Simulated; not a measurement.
**Geometry relaxation of CoO (part 1 of 2)**

The run: geometry relaxation of CoO (slab, 4 atoms in the cell). Method and program: DFT PBE+D3(BJ), scalar-relativistic, plane waves, PAW, spin-polarised.

It belongs to a series of runs on one base structure; here: biaxial strain +0.040, atoms relaxed. Figures and captions count atoms from 1; the log counts them from 0 in places.

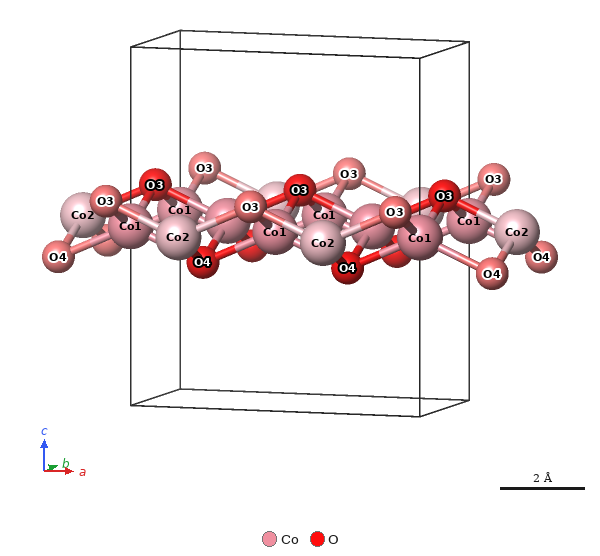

Fig. 1: The structure as given in the input (ball-and-stick view of the 2 × 1 repeat of the cell, with the vacuum cut short, seen slightly off an axis; neighbours outside the cell are drawn fainter; atoms are numbered from 1 in the order of the input). An atom can appear more than once, as a periodic image. Near neighbours in the periodic cell (some may lie outside the picture): Co has 4 O at 1.99 Å; O has 4 Co at 1.99 Å.

### Results in brief

- outcome: converged
- electrons treated: 46
- free energy: −11384.0124 eV
- work function, top face: 5.12 eV
- work function, bottom face: 5.12 eV
- Fermi energy: −5.120 eV
- gap on the k-point mesh: none (metallic)
- net moment of the cell: 6.00 μB
- integrated absolute moment: 6.05 μB
- final volume: 397.48 Å³
- work function (upper face): 5.12 eV
- largest force (length of the vector) at the end: 0.001 eV/Å
- hardware: 2 threads of Intel Xeon (Granite Rapids), 32 GiB of memory available, shared host
- wall time: 77 s (CPU time 2.5 min)
- peak memory: 1 GiB

Warnings of the run: the SCF threshold is looser than advised for the printed stress; the exchange-correlation potential is rough where the density is thin.

### The input
```yaml
crystal:
  lattice:
    - [3.6399791277, 0.0, 0.0]
    - [0.0, 3.6399791277, 0.0]
    - [0.0, 0.0, 30.0]
  atoms:
    - { symbol: Co, position: [0.0, 0.0, 0.5], spin: 1.12 }
    - { symbol: Co, position: [0.5, 0.5, 0.5], spin: 1.12 }
    - { symbol: O, position: [0.0, 0.5, 0.526636564], spin: 0.13 }
    - { symbol: O, position: [0.5, 0.0, 0.473363436], spin: 0.13 }
  periodic: [true, true, false]
basis:
  ecutwfc: 420
kpoints:
  mp_grid: { grid: [12, 12, 1] }
  band_path:
    path:
      - [0, 0, 0]
      - [0.5, 0, 0]
      - [0.5, 0.5, 0]
      - [0, 0.5, 0]
      - [0, 0, 0]
      - [0.5, 0.5, 0]
    npoints: 8
hamiltonian:
  xc: pbe
  dispersion: d3bj
scf:
  occupations: { method: gaussian, width: 0.1 }
output:
  forces: true
  stress: true
  eigenvalues: true
  populations: true
  write_density: true
  write_potential: true
  elf: true
  volumetric_format: npy
magnetization:
  spin_polarized: true
relax:
  adjacent_minimum: "off"
  f_tol: 0.01
  max_steps: 40
```

Launch command:
```bash
dft run input.yaml --threads 2 --pin off --max-ram 5120MiB --backend cpu --events-out ev --progress --plain --runs-dir out
```

### Log
```
Warning: output.stress: scf.convergence.dr2_threshold = 1e-7 eV (the SCF's general default) is looser than the 4e-10 eV advised for a printed stress (1e-10 eV for each atom of the cell: 4). What an SCF threshold leaves in a stress goes as its square root, and in the free energy as the threshold itself, and one threshold admits the most on a small cell: of the crystals measured, under no hybrid functional and no lock of the moments, on runs that ended without the residual-converged pass, on stresses that held no estimate of that error, the worst erred by over 100 MPa in a component at 1e-7 eV an atom and by under 5 at 1e-10. Every solve of this run answers to scf.convergence.dr2_threshold, and the tensor of one is reported: a single SCF on the reported geometry and on this run's grids (its basis.xc_grid and basis.ecutrho_ratio typed), with scf.convergence.dr2_threshold at 4e-10 eV or tighter, prints it and tightens no other solve. Else set scf.convergence.dr2_threshold to 4e-10 eV or tighter. The threshold is an SCF's pass mark: one that does not reach it within its budget of iterations ends unconverged, or closes short of it on a stop that the run arms, and scf.convergence.dr2_threshold's page says what that costs each kind of run
Engine: dft, x86_64-unknown-linux-gnu
Pseudopotentials: kind: paw
Pseudopotential: Co, paw, valence charge 17, recommended cutoff 420 eV (normal), Co.paw
Pseudopotential: O, paw, valence charge 6, recommended cutoff 420 eV (normal), O.paw
Functional definition: PBE
  parameter kappa = 0.804
  parameter beta = 0.06672455060314922
  exchange = pbe_x(kappa = kappa, mu = beta*pi^2/3)
  correlation = pbe_c(beta = beta)
Crystal: 4 atoms, lattice volume = 397.483 Å³
Basis set: ecut = 420 eV, 7693 PW (Γ), exchange–correlation on 50×50×432 points (8 copies of the dense FFT grid, shifted against one another)
Bands: 30, of which v1, the nominal top of the filled ones, is band 23 counted from 1 (22 counted from 0)
Symmetry: 16 space group operations
Space group: P4/nmm (ITA 129), of the structure as read, at distance tolerance 7.4e-5 Å
Magnetic group: BNS 129.411 (UNI 1071), of the structure as read, at distance tolerance 7.4e-5 Å
k-points: 28 of 144
Non-local potential: Co, projectors of the file, l = 0: 3, l = 1: 2, l = 2: 3, l = 3: 1
Non-local potential: O, projectors of the file, l = 0: 2, l = 1: 2, l = 2: 1
PAW form: soft (Blöchl's): semilocal exchange-correlation on the pseudo side does not see the compensation charge
PAW one-centre angular grid: Co, 590 points (default); XC on 64 Gauss nodes
PAW one-centre angular grid: O, 110 points (default); XC on 64 Gauss nodes
Initial density: superposition of atomic densities (neutral atoms: chi_scale 0, normalization atom)
Starting moments: Σ|m| = 2.5 μB on 4 of 4 sites
Initial wavefunctions: pseudopotential atomic-orbital guess
Functional: x = pbe(κ = 0.804, μ = 0.2195149727645171), c = pbe(β = 0.06672455060314922)
SCF iter   1: F=—  HF=-11377.167697 eV  |F-HF|=—  |Δ(HF+E_count)|=         —  Δρ=1.55e-2 (↑1.55e-2 ↓1.39e-2)  dr2=1.79e0  dr2_m=2.28e-1  M=2.561 μB ∫|m|=2.600 μB  β_m=0.30  ethr=3.10e-3  ⟨swp⟩=12.5  Hψ=11102  notcnv=0
Mixer restart at iter 1: flushing history
preconditioner: auto → LDOS  [metal: Δε(μ)=0.019 eV  Ē_g=8.933 eV  σ=0.100 eV  W_gap=0.11  n_scr=46 (ndim 8)  ℏωp=10.2 eV  f_vac=0.835  D(μ)=6.43/eV (n_scr^D=16)]
spin=Collinear: LDOS preconditioning applied to the charge; magnetization (m = ρ↑ − ρ↓) channel mixes plain (no charge-response kernel on spin).
SCF iter   2: F=—  HF=-11380.422088 eV  |F-HF|=—  |Δ(HF+E_count)|=    3.25e0  Δρ=1.10e-2 (↑8.75e-3 ↓1.10e-2)  dr2=6.69e-1  dr2_m=1.31e-1  M=2.584 μB ∫|m|=2.629 μB  β_m=0.51  ethr=3.10e-3  ⟨swp⟩=2.4  Hψ=3128  notcnv=0  defer=79
SCF iter   3: F=—  HF=-11383.354672 eV  |F-HF|=—  |Δ(HF+E_count)|=    2.93e0  Δρ=4.48e-3 (↑3.80e-3 ↓4.48e-3)  dr2=4.41e-2  dr2_m=4.33e-2  M=2.737 μB ∫|m|=2.776 μB  β_m=0.69  ethr=1.45e-3  ⟨swp⟩=4.9  Hψ=4114  notcnv=0  defer=82
SCF iter   4: F=—  HF=-11384.634905 eV  |F-HF|=—  |Δ(HF+E_count)|=         —  Δρ=4.54e-2 (↑4.54e-2 ↓4.54e-2)  dr2=2.27e-1  dr2_m=7.38e0  M=5.982 μB ∫|m|=5.997 μB  β_m=1.00  ethr=9.59e-5  ⟨swp⟩=3.2  Hψ=4241  notcnv=0  defer=80  κ⁻¹=2.2e-2(r=2)
SCF iter   5: F=—  HF=-11384.592750 eV  |F-HF|=—  |Δ(HF+E_count)|=   4.22e-2  Δρ=1.96e-2 (↑1.96e-2 ↓1.68e-2)  dr2=3.42e0  dr2_m=1.75e-2  M=5.994 μB ∫|m|=6.031 μB  β_m=0.69  ethr=1.09e-4  ⟨swp⟩=5.0  Hψ=5968  notcnv=0  defer=80
SCF iter   6: F=—  HF=-11383.794766 eV  |F-HF|=—  |Δ(HF+E_count)|=   7.98e-1  Δρ=9.71e-3 (↑9.71e-3 ↓3.75e-3)  dr2=2.44e-1  dr2_m=1.38e-1  M=6.000 μB ∫|m|=6.045 μB  β_m=0.54  ethr=1.09e-4  ⟨swp⟩=4.3  Hψ=5287  notcnv=0  defer=105
SCF iter   7: F=—  HF=-11383.972850 eV  |F-HF|=—  |Δ(HF+E_count)|=   1.78e-1  Δρ=3.23e-3 (↑3.23e-3 ↓1.29e-3)  dr2=4.53e-2  dr2_m=1.08e-2  M=6.000 μB ∫|m|=6.052 μB  β_m=0.77  ethr=1.09e-4  ⟨swp⟩=3.5  Hψ=4288  notcnv=0  defer=103
SCF iter   8: F=—  HF=-11384.003705 eV  |F-HF|=—  |Δ(HF+E_count)|=   3.09e-2  Δρ=6.83e-4 (↑6.83e-4 ↓3.90e-4)  dr2=5.45e-4  dr2_m=7.84e-4  M=6.000 μB ∫|m|=6.056 μB  β_m=0.86  ethr=9.84e-5  ⟨swp⟩=2.7  Hψ=3031  notcnv=0  defer=103
SCF iter   9: F=—  HF=-11384.004667 eV  |F-HF|=—  |Δ(HF+E_count)|=   9.62e-4  Δρ=1.90e-4 (↑9.20e-5 ↓1.90e-4)  dr2=1.60e-4  dr2_m=4.05e-5  M=6.000 μB ∫|m|=6.056 μB  β_m=0.88  ethr=1.19e-6  ⟨swp⟩=3.6  Hψ=4212  notcnv=0  defer=103
SCF iter  10: F=—  HF=-11384.004742 eV  |F-HF|=—  |Δ(HF+E_count)|=   7.45e-5  Δρ=5.16e-5 (↑5.16e-5 ↓2.02e-5)  dr2=5.45e-6  dr2_m=3.70e-6  M=6.000 μB ∫|m|=6.056 μB  β_m=0.93  ethr=3.48e-7  ⟨swp⟩=2.9  Hψ=3207  notcnv=0  defer=103
SCF iter  11: F=—  HF=-11384.004742 eV  |F-HF|=—  |Δ(HF+E_count)|=   1.82e-7  Δρ=8.21e-6 (↑8.21e-6 ↓6.59e-6)  dr2=5.60e-7  dr2_m=2.47e-8  M=6.000 μB ∫|m|=6.056 μB  β_m=0.83  ethr=1.19e-8  ⟨swp⟩=3.6  Hψ=3739  notcnv=0  defer=104
iter 12 did not close the SCF: its close was put off until two iterations running show no level that it waits for move by more than its bar (scf_convergence_deferred on its scf_iter line)
SCF iter  12: F=-11384.004742 eV  HF=-11384.004742 eV  |F-HF|=4.66e-8  |Δ(HF+E_count)|=   1.30e-7  Δρ=1.55e-6 (↑1.38e-6 ↓1.55e-6)  dr2=2.07e-8  dr2_m=2.28e-9  M=6.000 μB ∫|m|=6.056 μB  β_m=0.90  ethr=1.22e-9  ⟨swp⟩=22.1  Hψ=19604  notcnv=0
SCF iter  13: F=-11384.004742 eV  HF=-11384.004742 eV  |F-HF|=1.02e-8  |Δ(HF+E_count)|=   5.13e-8  Δρ=4.06e-7 (↑4.06e-7 ↓2.67e-7)  dr2=1.02e-9  dr2_m=5.35e-11  M=6.000 μB ∫|m|=6.056 μB  ethr=4.50e-11  ⟨swp⟩=12.1  Hψ=12872  notcnv=0
SCF 1 converged in 13 iterations: F = -11384.004742 eV  dr2 = 1.02e-9
  greatest PAW one-centre occupation: 1.003 electrons in one spin orbital (limit 2), on the Co atom at site 1 (counted from 0), in its partial waves of l = 1
relax step   1: F+E_penalty+E_count = -11384.00474178 eV  Δ(F+E_penalty+E_count) = +0.000e0 eV  max|allowed force component| = 2.216e-1 eV/Å  Δτ_max = 0.0000 Å  (13 SCF iters, dr2 threshold 2.50e-6 eV, accepted)
Initial density: handed on by an earlier stage of this run
Starting moments: Σ|m| = 2.5 μB on 4 of 4 sites; this step starts from the density that it was given
Initial wavefunctions: those handed on with the density
iter 1 solved again at ethr=1.48e-6 eV; its pass at ethr=3.10e-3 eV (dr2=6.80e-4 eV) is discarded
SCF iter   1: F=—  HF=-11384.008175 eV  |F-HF|=—  |Δ(HF+E_count)|=         —  Δρ=3.58e-4 (↑3.58e-4 ↓3.13e-4)  dr2=7.13e-4  dr2_m=1.56e-4  M=6.000 μB ∫|m|=6.055 μB  β_m=0.65  ethr=1.48e-6  ⟨swp⟩=2.8  Hψ=5488  notcnv=0  defer=91
preconditioner: auto → LDOS  [metal: Δε(μ)=0.007 eV  Ē_g=9.089 eV  σ=0.100 eV  W_gap=0.04  n_scr=12 (ndim 8)  ℏωp=10.2 eV  f_vac=0.852  D(μ)=5.84/eV (n_scr^D=14)]
spin=Collinear: LDOS preconditioning applied to the charge; magnetization (m = ρ↑ − ρ↓) channel mixes plain (no charge-response kernel on spin).
SCF iter   2: F=—  HF=-11384.008489 eV  |F-HF|=—  |Δ(HF+E_count)|=   3.14e-4  Δρ=1.47e-4 (↑1.10e-4 ↓1.47e-4)  dr2=7.95e-5  dr2_m=3.17e-5  M=6.000 μB ∫|m|=6.055 μB  β_m=0.47  ethr=1.48e-6  ⟨swp⟩=2.6  Hψ=2766  notcnv=0  defer=99
SCF iter   3: F=—  HF=-11384.008502 eV  |F-HF|=—  |Δ(HF+E_count)|=   1.27e-5  Δρ=7.82e-5 (↑6.24e-5 ↓7.82e-5)  dr2=1.05e-5  dr2_m=1.30e-5  M=6.000 μB ∫|m|=6.055 μB  β_m=0.68  ethr=1.73e-7  ⟨swp⟩=2.7  Hψ=2954  notcnv=0  defer=99
SCF iter   4: F=—  HF=-11384.008535 eV  |F-HF|=—  |Δ(HF+E_count)|=   3.37e-5  Δρ=2.07e-5 (↑1.91e-5 ↓2.07e-5)  dr2=1.23e-6  dr2_m=9.92e-7  M=6.000 μB ∫|m|=6.055 μB  β_m=0.84  ethr=2.27e-8  ⟨swp⟩=3.1  Hψ=3191  notcnv=0  defer=99
iter 5 did not close the SCF: its close was put off until two iterations running show no level that it waits for move by more than its bar (scf_convergence_deferred on its scf_iter line)
SCF iter   5: F=-11384.008540 eV  HF=-11384.008540 eV  |F-HF|=1.43e-7  |Δ(HF+E_count)|=   4.38e-6  Δρ=1.10e-5 (↑8.87e-6 ↓1.10e-5)  dr2=6.12e-7  dr2_m=5.06e-8  M=6.000 μB ∫|m|=6.055 μB  β_m=0.73  ethr=2.66e-9  ⟨swp⟩=20.0  Hψ=19687  notcnv=0
iter 6 did not close the SCF: its close was put off until two iterations running show no level that it waits for move by more than its bar (scf_convergence_deferred on its scf_iter line)
SCF iter   6: F=-11384.008540 eV  HF=-11384.008540 eV  |F-HF|=1.53e-7  |Δ(HF+E_count)|=   4.97e-7  Δρ=3.43e-6 (↑1.33e-6 ↓3.43e-6)  dr2=3.21e-8  dr2_m=9.76e-9  M=6.000 μB ∫|m|=6.055 μB  β_m=0.81  ethr=1.33e-9  ⟨swp⟩=14.8  Hψ=15642  notcnv=0
SCF iter   7: F=-11384.008541 eV  HF=-11384.008540 eV  |F-HF|=7.49e-8  |Δ(HF+E_count)|=   1.05e-7  Δρ=1.32e-6 (↑1.32e-6 ↓1.25e-6)  dr2=2.83e-9  dr2_m=3.86e-9  M=6.000 μB ∫|m|=6.055 μB  ethr=6.98e-11  ⟨swp⟩=11.6  Hψ=13450  notcnv=0
SCF 2 converged in 7 iterations: F = -11384.008541 eV  dr2 = 2.83e-9
relax step   2: F+E_penalty+E_count = -11384.00854051 eV  Δ(F+E_penalty+E_count) = -3.799e-3 eV  max|allowed force component| = 1.573e-1 eV/Å  Δτ_max = 0.0100 Å  (7 SCF iters, dr2 threshold 3.07e-6 eV, accepted)
SCF iter   1: F=—  HF=-11384.010601 eV  |F-HF|=—  |Δ(HF+E_count)|=         —  Δρ=8.61e-4 (↑8.61e-4 ↓7.52e-4)  dr2=4.04e-3  dr2_m=9.27e-4  M=6.000 μB ∫|m|=6.054 μB  β_m=0.65  ethr=9.04e-5  ⟨swp⟩=2.4  Hψ=3666  notcnv=0  defer=104
preconditioner: auto → LDOS  [metal: Δε(μ)=0.012 eV  Ē_g=9.123 eV  σ=0.100 eV  W_gap=0.07  n_scr=12 (ndim 8)  ℏωp=10.2 eV  f_vac=0.852  D(μ)=5.70/eV (n_scr^D=14)]
spin=Collinear: LDOS preconditioning applied to the charge; magnetization (m = ρ↑ − ρ↓) channel mixes plain (no charge-response kernel on spin).
SCF iter   2: F=—  HF=-11384.012143 eV  |F-HF|=—  |Δ(HF+E_count)|=   1.54e-3  Δρ=3.54e-4 (↑2.70e-4 ↓3.54e-4)  dr2=4.55e-4  dr2_m=1.89e-4  M=6.000 μB ∫|m|=6.053 μB  β_m=0.48  ethr=8.79e-6  ⟨swp⟩=3.0  Hψ=3699  notcnv=0  defer=103
SCF iter   3: F=—  HF=-11384.012200 eV  |F-HF|=—  |Δ(HF+E_count)|=   5.68e-5  Δρ=1.85e-4 (↑1.48e-4 ↓1.85e-4)  dr2=6.20e-5  dr2_m=7.26e-5  M=6.000 μB ∫|m|=6.053 μB  β_m=0.69  ethr=9.88e-7  ⟨swp⟩=2.7  Hψ=2767  notcnv=0  defer=103
SCF iter   4: F=—  HF=-11384.012361 eV  |F-HF|=—  |Δ(HF+E_count)|=   1.61e-4  Δρ=4.81e-5 (↑4.62e-5 ↓4.81e-5)  dr2=7.40e-6  dr2_m=5.47e-6  M=6.000 μB ∫|m|=6.053 μB  β_m=0.84  ethr=1.35e-7  ⟨swp⟩=3.0  Hψ=3146  notcnv=0  defer=103
SCF iter   5: F=—  HF=-11384.012377 eV  |F-HF|=—  |Δ(HF+E_count)|=   1.62e-5  Δρ=2.56e-5 (↑2.03e-5 ↓2.56e-5)  dr2=3.24e-6  dr2_m=2.47e-7  M=6.000 μB ∫|m|=6.053 μB  β_m=0.73  ethr=1.61e-8  ⟨swp⟩=3.1  Hψ=3692  notcnv=0  defer=103
iter 6 did not close the SCF: its close was put off until two iterations running show no level that it waits for move by more than its bar (scf_convergence_deferred on its scf_iter line)
SCF iter   6: F=-11384.012379 eV  HF=-11384.012378 eV  |F-HF|=3.64e-7  |Δ(HF+E_count)|=   1.55e-6  Δρ=7.81e-6 (↑2.30e-6 ↓7.81e-6)  dr2=1.30e-7  dr2_m=5.52e-8  M=6.000 μB ∫|m|=6.053 μB  β_m=0.81  ethr=3.36e-9  ⟨swp⟩=21.6  Hψ=20403  notcnv=0
iter 7 did not close the SCF: its close was put off until two iterations running show no level that it waits for move by more than its bar (scf_convergence_deferred on its scf_iter line)
SCF iter   7: F=-11384.012379 eV  HF=-11384.012379 eV  |F-HF|=1.72e-7  |Δ(HF+E_count)|=   2.99e-7  Δρ=3.10e-6 (↑2.87e-6 ↓3.10e-6)  dr2=1.15e-8  dr2_m=2.23e-8  M=6.000 μB ∫|m|=6.053 μB  β_m=0.90  ethr=2.83e-10  ⟨swp⟩=13.0  Hψ=14588  notcnv=0
SCF iter   8: F=-11384.012379 eV  HF=-11384.012379 eV  |F-HF|=1.43e-8  |Δ(HF+E_count)|=   1.83e-7  Δρ=1.71e-6 (↑5.80e-7 ↓1.71e-6)  dr2=3.83e-9  dr2_m=2.60e-9  M=6.000 μB ∫|m|=6.053 μB  ethr=2.50e-11  ⟨swp⟩=12.8  Hψ=13703  notcnv=0
SCF 3 converged in 8 iterations: F = -11384.012379 eV  dr2 = 3.83e-9
relax step   3: F+E_penalty+E_count = -11384.01237881 eV  Δ(F+E_penalty+E_count) = -3.838e-3 eV  max|allowed force component| = 5.801e-4 eV/Å  Δτ_max = 0.0242 Å  (8 SCF iters, dr2 threshold 1.55e-6 eV, accepted)
iter 1 solved again at ethr=5.47e-12 eV; its pass at ethr=3.10e-3 eV (dr2=2.52e-9 eV) is discarded
SCF iter   1: F=—  HF=-11384.012379 eV  |F-HF|=—  |Δ(HF+E_count)|=         —  Δρ=1.49e-6 (↑5.75e-7 ↓1.49e-6)  dr2=2.50e-9  dr2_m=1.99e-9  M=6.000 μB ∫|m|=6.053 μB  β_m=0.65  ethr=5.47e-12  ⟨swp⟩=1.0  Hψ=4705  notcnv=0
preconditioner: auto → LDOS  [metal: Δε(μ)=0.008 eV  Ē_g=9.119 eV  σ=0.100 eV  W_gap=0.04  n_scr=12 (ndim 8)  ℏωp=10.2 eV  f_vac=0.852  D(μ)=5.70/eV (n_scr^D=14)]
spin=Collinear: LDOS preconditioning applied to the charge; magnetization (m = ρ↑ − ρ↓) channel mixes plain (no charge-response kernel on spin).
SCF iter   2: F=-11384.012379 eV  HF=-11384.012379 eV  |F-HF|=2.39e-9  |Δ(HF+E_count)|=   1.47e-8  Δρ=1.06e-6 (↑3.21e-7 ↓1.06e-6)  dr2=8.85e-10  dr2_m=1.33e-9  M=6.000 μB ∫|m|=6.053 μB  ethr=5.43e-12  ⟨swp⟩=10.3  Hψ=13473  notcnv=0
SCF 4 converged in 2 iterations: F = -11384.012379 eV  dr2 = 8.85e-10
relax step   4: F+E_penalty+E_count = -11384.01237881 eV  Δ(F+E_penalty+E_count) = -2.734e-9 eV  max|allowed force component| = 6.031e-4 eV/Å  Δτ_max = 0.0000 Å  (2 SCF iters, accepted)
```

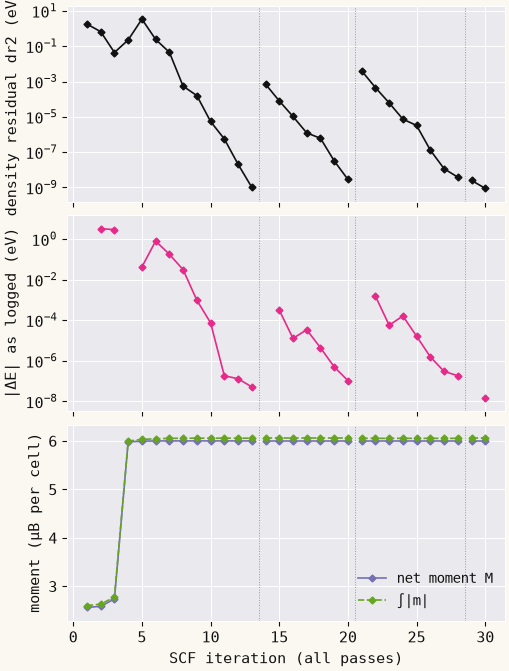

Fig. 2: Convergence of the self-consistent field: density residual dr2, size of the energy change and magnetic moment against the SCF iteration. The dotted lines part the SCF passes of the relaxation: geometry steps, rejected trials and re-solves on a re-selected basis. The passes take 13, 7, 8 and 2 iterations. The net moment goes from 2.6 to 6.0 μB per cell.

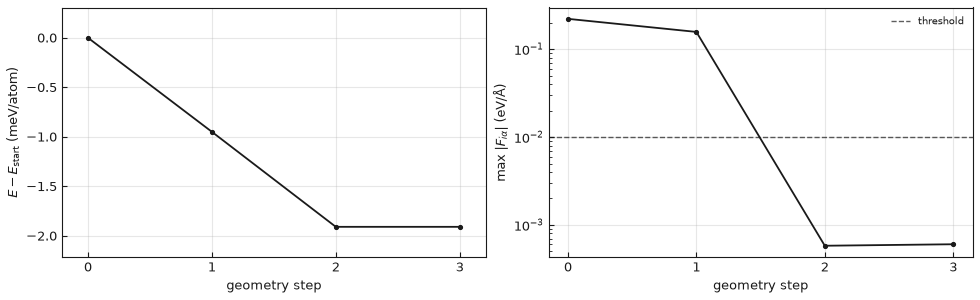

Fig. 3: Progress of the relaxation, step by step (the first geometry is step 0 here and step 1 in the log).
